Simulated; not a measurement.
# Molecular dynamics of CH$_{6}$OZn (part 1 of 3)

The run: molecular dynamics of CH$_{6}$OZn. Method and program: UKS PBE0/def2-SVP.

It belongs to a series of runs on one base structure; here: dynamics from the highest image of the converged band. Figures and captions count atoms from 1; the log counts them from 0 in places.

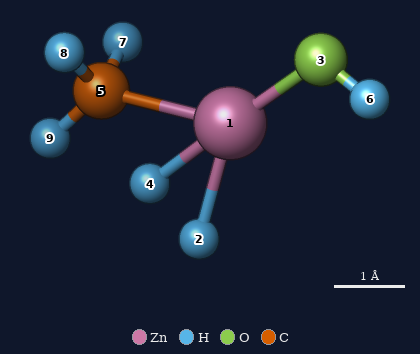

Fig. 1: The structure as given in the input (ball-and-stick view, seen at a tilt; atoms are numbered from 1 in the order of the input). Sticks mark near contacts.

The input
```yaml
crystal:
  periodic: [false, false, false]
  atoms:
    - { symbol: Zn, position_ang: [-0.749175, -0.094387, -0.383741] }
    - { symbol: H, position_ang: [0.005539, -1.66045, -0.750781] }
    - { symbol: O, position_ang: [-2.262527, 0.801785, -0.671131] }
    - { symbol: H, position_ang: [0.604402, -0.941432, -0.151403] }
    - { symbol: C, position_ang: [1.099356, 0.275707, 0.629307] }
    - { symbol: H, position_ang: [-2.894845, 0.296585, -1.191709] }
    - { symbol: H, position_ang: [0.767367, 0.503674, 1.655541] }
    - { symbol: H, position_ang: [1.448284, 1.200217, 0.140853] }
    - { symbol: H, position_ang: [1.981498, -0.381599, 0.722964] }
magnetization:
  spin_polarized: true
basis:
  gaussian: { orbitals: def2-SVP }
hamiltonian:
  xc: pbe0
md:
  timestep: 0.5
  n_steps: 200
  ensemble: nve
  temperature: 300.0
  initial_velocities: maxwell_boltzmann
  seed: 2816
```

Hardware: 2 threads of Arm Neoverse V1, 24 GiB of memory available, shared host.

Run as:
```bash
dft run input.yaml --threads 2 --pin off --max-ram 3072MiB --backend cpu --events-out ev --progress --plain --runs-dir out
```

The program's output
```
Engine: dft, aarch64-unknown-linux-gnu
Functional definition: PBE0
  parameter a = 0.25
  parameter kappa = 0.804
  parameter beta = 0.06672455060314922
  exchange = (1 - a)*pbe_x(kappa = kappa, mu = beta*pi^2/3) + a*exact_x
  correlation = pbe_c(beta = beta)
953 factors; integrals over basis functions are off by at most 3.7e-4 eV
mean field evaluation 1: about -51569.1072 eV, gradient 5.2e1 eV
mean field evaluation 2: about -51538.4937 eV, gradient 9.9e1 eV
mean field evaluation 4: about -51579.3183 eV, gradient 6.5e0 eV
mean field evaluation 8: about -51579.5784 eV, gradient 1.1e-1 eV
mean field evaluation 16: about -51579.5784 eV, gradient 2.5e-5 eV
mean field -51579.57841100 eV, -1895.5145447104 hartree, gradient 2.5e-5 eV, S^2 0.000000; 0 other end points of the search recorded, 0 dependent functions left out
the calculation of the forces begins
reference -51579.57844424 eV, -1895.5145459317 hartree; 25, 25 occupied and 64, 64 virtual orbitals, 953 factors
md step     0: t =     0.00 fs  T =   300.0 K  F+E_penalty+E_count = -51579.57841100 eV  E_kin = 0.271446 eV  conserved = -51579.30696500 eV  (28 SCF iters)
these checks for a lower state are left out or cut short: starts, cluster_reference, orbital_swaps, neighbouring_geometries, increment
953 factors; integrals over basis functions are off by at most 4.0e-4 eV
mean field -51579.57270278 eV, -1895.5143349370 hartree, gradient 2.5e-5 eV, S^2 0.000000; 0 other end points of the search recorded, 0 dependent functions left out
the calculation of the forces begins
reference -51579.57273596 eV, -1895.5143361565 hartree; 25, 25 occupied and 64, 64 virtual orbitals, 953 factors
md step     1: t =     0.50 fs  T =   293.8 K  F+E_penalty+E_count = -51579.57270278 eV  E_kin = 0.265824 eV  conserved = -51579.30687861 eV  (32 SCF iters)
[... from here on the SCF iterations and repeated set-up lines of each step are left out, up to the last step ...]
md step     2: t =     1.00 fs  T =   276.0 K  F+E_penalty+E_count = -51579.55641156 eV  E_kin = 0.249772 eV  conserved = -51579.30663936 eV  (27 SCF iters)
md step     3: t =     1.50 fs  T =   250.9 K  F+E_penalty+E_count = -51579.53332288 eV  E_kin = 0.227006 eV  conserved = -51579.30631720 eV  (27 SCF iters)
md step     4: t =     2.00 fs  T =   223.9 K  F+E_penalty+E_count = -51579.50855234 eV  E_kin = 0.202557 eV  conserved = -51579.30599513 eV  (27 SCF iters)
md step     5: t =     2.50 fs  T =   200.6 K  F+E_penalty+E_count = -51579.48723604 eV  E_kin = 0.181491 eV  conserved = -51579.30574492 eV  (27 SCF iters)
md step     6: t =     3.00 fs  T =   185.4 K  F+E_penalty+E_count = -51579.47338899 eV  E_kin = 0.167780 eV  conserved = -51579.30560927 eV  (27 SCF iters)
md step     7: t =     3.50 fs  T =   180.8 K  F+E_penalty+E_count = -51579.46922189 eV  E_kin = 0.163629 eV  conserved = -51579.30559293 eV  (27 SCF iters)
md step     8: t =     4.00 fs  T =   187.2 K  F+E_penalty+E_count = -51579.47505574 eV  E_kin = 0.169389 eV  conserved = -51579.30566675 eV  (27 SCF iters)
md step     9: t =     4.50 fs  T =   203.4 K  F+E_penalty+E_count = -51579.48978328 eV  E_kin = 0.184003 eV  conserved = -51579.30578030 eV  (27 SCF iters)
md step    10: t =     5.00 fs  T =   227.5 K  F+E_penalty+E_count = -51579.51168864 eV  E_kin = 0.205814 eV  conserved = -51579.30587448 eV  (32 SCF iters)
md step    11: t =     5.50 fs  T =   258.1 K  F+E_penalty+E_count = -51579.53940011 eV  E_kin = 0.233503 eV  conserved = -51579.30589663 eV  (32 SCF iters)
md step    12: t =     6.00 fs  T =   295.0 K  F+E_penalty+E_count = -51579.57273864 eV  E_kin = 0.266922 eV  conserved = -51579.30581643 eV  (32 SCF iters)
md step    13: t =     6.50 fs  T =   339.9 K  F+E_penalty+E_count = -51579.61319536 eV  E_kin = 0.307546 eV  conserved = -51579.30564951 eV  (32 SCF iters)
md step    14: t =     7.00 fs  T =   395.9 K  F+E_penalty+E_count = -51579.66369521 eV  E_kin = 0.358217 eV  conserved = -51579.30547786 eV  (32 SCF iters)
md step    15: t =     7.50 fs  T =   466.3 K  F+E_penalty+E_count = -51579.72733915 eV  E_kin = 0.421878 eV  conserved = -51579.30546132 eV  (32 SCF iters)
md step    16: t =     8.00 fs  T =   551.7 K  F+E_penalty+E_count = -51579.80503936 eV  E_kin = 0.499224 eV  conserved = -51579.30581496 eV  (31 SCF iters)
md step    17: t =     8.50 fs  T =   647.3 K  F+E_penalty+E_count = -51579.89244065 eV  E_kin = 0.585694 eV  conserved = -51579.30674694 eV  (31 SCF iters)
md step    18: t =     9.00 fs  T =   739.1 K  F+E_penalty+E_count = -51579.97711507 eV  E_kin = 0.668763 eV  conserved = -51579.30835245 eV  (29 SCF iters)
md step    19: t =     9.50 fs  T =   803.8 K  F+E_penalty+E_count = -51580.03775236 eV  E_kin = 0.727334 eV  conserved = -51579.31041849 eV  (30 SCF iters)
md step    20: t =    10.00 fs  T =   813.6 K  F+E_penalty+E_count = -51580.04825505 eV  E_kin = 0.736116 eV  conserved = -51579.31213856 eV  (30 SCF iters)
md step    21: t =    10.50 fs  T =   749.9 K  F+E_penalty+E_count = -51579.99053355 eV  E_kin = 0.678510 eV  conserved = -51579.31202392 eV  (30 SCF iters)
md step    22: t =    11.00 fs  T =   626.7 K  F+E_penalty+E_count = -51579.87586858 eV  E_kin = 0.567040 eV  conserved = -51579.30882839 eV  (32 SCF iters)
md step    23: t =    11.50 fs  T =   504.1 K  F+E_penalty+E_count = -51579.75983311 eV  E_kin = 0.456096 eV  conserved = -51579.30373735 eV  (32 SCF iters)
md step    24: t =    12.00 fs  T =   464.3 K  F+E_penalty+E_count = -51579.72105882 eV  E_kin = 0.420117 eV  conserved = -51579.30094170 eV  (32 SCF iters)
md step    25: t =    12.50 fs  T =   550.2 K  F+E_penalty+E_count = -51579.80104915 eV  E_kin = 0.497823 eV  conserved = -51579.30322581 eV  (32 SCF iters)
md step    26: t =    13.00 fs  T =   727.2 K  F+E_penalty+E_count = -51579.96609411 eV  E_kin = 0.657941 eV  conserved = -51579.30815347 eV  (31 SCF iters)
md step    27: t =    13.50 fs  T =   916.0 K  F+E_penalty+E_count = -51580.14038048 eV  E_kin = 0.828812 eV  conserved = -51579.31156818 eV  (32 SCF iters)
md step    28: t =    14.00 fs  T =  1053.7 K  F+E_penalty+E_count = -51580.26551803 eV  E_kin = 0.953386 eV  conserved = -51579.31213169 eV  (31 SCF iters)
md step    29: t =    14.50 fs  T =  1119.7 K  F+E_penalty+E_count = -51580.32402351 eV  E_kin = 1.013093 eV  conserved = -51579.31093052 eV  (32 SCF iters)
md step    30: t =    15.00 fs  T =  1124.7 K  F+E_penalty+E_count = -51580.32692811 eV  E_kin = 1.017622 eV  conserved = -51579.30930592 eV  (32 SCF iters)
md step    31: t =    15.50 fs  T =  1090.5 K  F+E_penalty+E_count = -51580.29464268 eV  E_kin = 0.986710 eV  conserved = -51579.30793302 eV  (32 SCF iters)
md step    32: t =    16.00 fs  T =  1037.9 K  F+E_penalty+E_count = -51580.24605062 eV  E_kin = 0.939108 eV  conserved = -51579.30694294 eV  (32 SCF iters)
md step    33: t =    16.50 fs  T =   982.8 K  F+E_penalty+E_count = -51580.19551629 eV  E_kin = 0.889263 eV  conserved = -51579.30625325 eV  (32 SCF iters)
md step    34: t =    17.00 fs  T =   936.9 K  F+E_penalty+E_count = -51580.15344832 eV  E_kin = 0.847690 eV  conserved = -51579.30575871 eV  (32 SCF iters)
md step    35: t =    17.50 fs  T =   908.6 K  F+E_penalty+E_count = -51580.12750773 eV  E_kin = 0.822110 eV  conserved = -51579.30539779 eV  (32 SCF iters)
md step    36: t =    18.00 fs  T =   904.3 K  F+E_penalty+E_count = -51580.12335694 eV  E_kin = 0.818205 eV  conserved = -51579.30515180 eV  (32 SCF iters)
md step    37: t =    18.50 fs  T =   928.2 K  F+E_penalty+E_count = -51580.14487228 eV  E_kin = 0.839847 eV  conserved = -51579.30502480 eV  (28 SCF iters)
md step    38: t =    19.00 fs  T =   982.5 K  F+E_penalty+E_count = -51580.19406024 eV  E_kin = 0.889029 eV  conserved = -51579.30503164 eV  (32 SCF iters)
md step    39: t =    19.50 fs  T =  1067.2 K  F+E_penalty+E_count = -51580.27083084 eV  E_kin = 0.965628 eV  conserved = -51579.30520258 eV  (31 SCF iters)
md step    40: t =    20.00 fs  T =  1179.2 K  F+E_penalty+E_count = -51580.37255583 eV  E_kin = 1.066953 eV  conserved = -51579.30560310 eV  (31 SCF iters)
md step    41: t =    20.50 fs  T =  1311.6 K  F+E_penalty+E_count = -51580.49315300 eV  E_kin = 1.186805 eV  conserved = -51579.30634847 eV  (31 SCF iters)
md step    42: t =    21.00 fs  T =  1452.1 K  F+E_penalty+E_count = -51580.62149859 eV  E_kin = 1.313898 eV  conserved = -51579.30760026 eV  (31 SCF iters)
md step    43: t =    21.50 fs  T =  1580.3 K  F+E_penalty+E_count = -51580.73938656 eV  E_kin = 1.429910 eV  conserved = -51579.30947612 eV  (31 SCF iters)
md step    44: t =    22.00 fs  T =  1667.4 K  F+E_penalty+E_count = -51580.82050048 eV  E_kin = 1.508689 eV  conserved = -51579.31181149 eV  (31 SCF iters)
md step    45: t =    22.50 fs  T =  1680.3 K  F+E_penalty+E_count = -51580.83410483 eV  E_kin = 1.520377 eV  conserved = -51579.31372832 eV  (30 SCF iters)
md step    46: t =    23.00 fs  T =  1598.1 K  F+E_penalty+E_count = -51580.75935951 eV  E_kin = 1.445975 eV  conserved = -51579.31338442 eV  (31 SCF iters)
md step    47: t =    23.50 fs  T =  1439.8 K  F+E_penalty+E_count = -51580.61185092 eV  E_kin = 1.302717 eV  conserved = -51579.30913350 eV  (31 SCF iters)
md step    48: t =    24.00 fs  T =  1282.4 K  F+E_penalty+E_count = -51580.46303644 eV  E_kin = 1.160375 eV  conserved = -51579.30266180 eV  (32 SCF iters)
md step    49: t =    24.50 fs  T =  1227.6 K  F+E_penalty+E_count = -51580.41047726 eV  E_kin = 1.110717 eV  conserved = -51579.29976032 eV  (32 SCF iters)
md step    50: t =    25.00 fs  T =  1318.0 K  F+E_penalty+E_count = -51580.49619476 eV  E_kin = 1.192538 eV  conserved = -51579.30365656 eV  (32 SCF iters)
md step    51: t =    25.50 fs  T =  1495.7 K  F+E_penalty+E_count = -51580.66354508 eV  E_kin = 1.353368 eV  conserved = -51579.31017698 eV  (32 SCF iters)
md step    52: t =    26.00 fs  T =  1657.4 K  F+E_penalty+E_count = -51580.81346544 eV  E_kin = 1.499637 eV  conserved = -51579.31382893 eV  (32 SCF iters)
md step    53: t =    26.50 fs  T =  1734.8 K  F+E_penalty+E_count = -51580.88323779 eV  E_kin = 1.569670 eV  conserved = -51579.31356779 eV  (32 SCF iters)
md step    54: t =    27.00 fs  T =  1719.9 K  F+E_penalty+E_count = -51580.86743596 eV  E_kin = 1.556182 eV  conserved = -51579.31125437 eV  (32 SCF iters)
md step    55: t =    27.50 fs  T =  1642.2 K  F+E_penalty+E_count = -51580.79455948 eV  E_kin = 1.485853 eV  conserved = -51579.30870601 eV  (28 SCF iters)
md step    56: t =    28.00 fs  T =  1540.0 K  F+E_penalty+E_count = -51580.70019753 eV  E_kin = 1.393420 eV  conserved = -51579.30677745 eV  (32 SCF iters)
md step    57: t =    28.50 fs  T =  1444.7 K  F+E_penalty+E_count = -51580.61281898 eV  E_kin = 1.307196 eV  conserved = -51579.30562325 eV  (32 SCF iters)
md step    58: t =    29.00 fs  T =  1376.0 K  F+E_penalty+E_count = -51580.55014665 eV  E_kin = 1.245060 eV  conserved = -51579.30508655 eV  (32 SCF iters)
md step    59: t =    29.50 fs  T =  1343.7 K  F+E_penalty+E_count = -51580.52075715 eV  E_kin = 1.215822 eV  conserved = -51579.30493547 eV  (32 SCF iters)
md step    60: t =    30.00 fs  T =  1350.8 K  F+E_penalty+E_count = -51580.52721658 eV  E_kin = 1.222230 eV  conserved = -51579.30498703 eV  (32 SCF iters)
md step    61: t =    30.50 fs  T =  1396.5 K  F+E_penalty+E_count = -51580.56871113 eV  E_kin = 1.263546 eV  conserved = -51579.30516548 eV  (32 SCF iters)
md step    62: t =    31.00 fs  T =  1477.3 K  F+E_penalty+E_count = -51580.64220295 eV  E_kin = 1.336690 eV  conserved = -51579.30551338 eV  (32 SCF iters)
md step    63: t =    31.50 fs  T =  1586.7 K  F+E_penalty+E_count = -51580.74187959 eV  E_kin = 1.435704 eV  conserved = -51579.30617563 eV  (32 SCF iters)
md step    64: t =    32.00 fs  T =  1712.8 K  F+E_penalty+E_count = -51580.85717094 eV  E_kin = 1.549818 eV  conserved = -51579.30735324 eV  (32 SCF iters)
md step    65: t =    32.50 fs  T =  1835.7 K  F+E_penalty+E_count = -51580.97014382 eV  E_kin = 1.660953 eV  conserved = -51579.30919105 eV  (32 SCF iters)
md step    66: t =    33.00 fs  T =  1925.9 K  F+E_penalty+E_count = -51581.05415120 eV  E_kin = 1.742626 eV  conserved = -51579.31152476 eV  (33 SCF iters)
md step    67: t =    33.50 fs  T =  1949.8 K  F+E_penalty+E_count = -51581.07766310 eV  E_kin = 1.764220 eV  conserved = -51579.31344339 eV  (32 SCF iters)
md step    68: t =    34.00 fs  T =  1885.5 K  F+E_penalty+E_count = -51581.01916034 eV  E_kin = 1.706083 eV  conserved = -51579.31307755 eV  (32 SCF iters)
md step    69: t =    34.50 fs  T =  1752.0 K  F+E_penalty+E_count = -51580.89411168 eV  E_kin = 1.585286 eV  conserved = -51579.30882535 eV  (33 SCF iters)
md step    70: t =    35.00 fs  T =  1625.9 K  F+E_penalty+E_count = -51580.77366837 eV  E_kin = 1.471157 eV  conserved = -51579.30251147 eV  (34 SCF iters)
md step    71: t =    35.50 fs  T =  1605.6 K  F+E_penalty+E_count = -51580.75274096 eV  E_kin = 1.452761 eV  conserved = -51579.29998001 eV  (33 SCF iters)
md step    72: t =    36.00 fs  T =  1727.8 K  F+E_penalty+E_count = -51580.86760063 eV  E_kin = 1.563384 eV  conserved = -51579.30421694 eV  (34 SCF iters)
md step    73: t =    36.50 fs  T =  1929.0 K  F+E_penalty+E_count = -51581.05616449 eV  E_kin = 1.745390 eV  conserved = -51579.31077451 eV  (29 SCF iters)
md step    74: t =    37.00 fs  T =  2104.4 K  F+E_penalty+E_count = -51581.21826832 eV  E_kin = 1.904077 eV  conserved = -51579.31419125 eV  (33 SCF iters)
md step    75: t =    37.50 fs  T =  2189.0 K  F+E_penalty+E_count = -51581.29428793 eV  E_kin = 1.980654 eV  conserved = -51579.31363408 eV  (32 SCF iters)
md step    76: t =    38.00 fs  T =  2179.3 K  F+E_penalty+E_count = -51581.28303805 eV  E_kin = 1.971902 eV  conserved = -51579.31113595 eV  (33 SCF iters)
md step    77: t =    38.50 fs  T =  2107.8 K  F+E_penalty+E_count = -51581.21573730 eV  E_kin = 1.907156 eV  conserved = -51579.30858089 eV  (33 SCF iters)
md step    78: t =    39.00 fs  T =  2012.9 K  F+E_penalty+E_count = -51581.12809837 eV  E_kin = 1.821303 eV  conserved = -51579.30679512 eV  (33 SCF iters)
md step    79: t =    39.50 fs  T =  1923.8 K  F+E_penalty+E_count = -51581.04651836 eV  E_kin = 1.740676 eV  conserved = -51579.30584230 eV  (34 SCF iters)
md step    80: t =    40.00 fs  T =  1857.1 K  F+E_penalty+E_count = -51580.98582722 eV  E_kin = 1.680371 eV  conserved = -51579.30545613 eV  (33 SCF iters)
md step    81: t =    40.50 fs  T =  1820.4 K  F+E_penalty+E_count = -51580.95250348 eV  E_kin = 1.647169 eV  conserved = -51579.30533464 eV  (33 SCF iters)
md step    82: t =    41.00 fs  T =  1816.5 K  F+E_penalty+E_count = -51580.94885965 eV  E_kin = 1.643572 eV  conserved = -51579.30528722 eV  (33 SCF iters)
md step    83: t =    41.50 fs  T =  1846.3 K  F+E_penalty+E_count = -51580.97580050 eV  E_kin = 1.670524 eV  conserved = -51579.30527640 eV  (33 SCF iters)
md step    84: t =    42.00 fs  T =  1909.8 K  F+E_penalty+E_count = -51581.03340527 eV  E_kin = 1.728012 eV  conserved = -51579.30539346 eV  (33 SCF iters)
md step    85: t =    42.50 fs  T =  2004.6 K  F+E_penalty+E_count = -51581.11961754 eV  E_kin = 1.813805 eV  conserved = -51579.30581204 eV  (33 SCF iters)
md step    86: t =    43.00 fs  T =  2123.1 K  F+E_penalty+E_count = -51581.22774354 eV  E_kin = 1.921010 eV  conserved = -51579.30673363 eV  (33 SCF iters)
md step    87: t =    43.50 fs  T =  2249.5 K  F+E_penalty+E_count = -51581.34366027 eV  E_kin = 2.035353 eV  conserved = -51579.30830736 eV  (33 SCF iters)
md step    88: t =    44.00 fs  T =  2358.2 K  F+E_penalty+E_count = -51581.44417288 eV  E_kin = 2.133738 eV  conserved = -51579.31043467 eV  (33 SCF iters)
md step    89: t =    44.50 fs  T =  2417.0 K  F+E_penalty+E_count = -51581.49942965 eV  E_kin = 2.186973 eV  conserved = -51579.31245631 eV  (33 SCF iters)
```

Run time: the PBE0/def2-SVP dynamics run behind this (9 atoms in its input) took 11 min (wall time) on 2 threads of Arm Neoverse V1. The machine was shared, and the program was a development build.
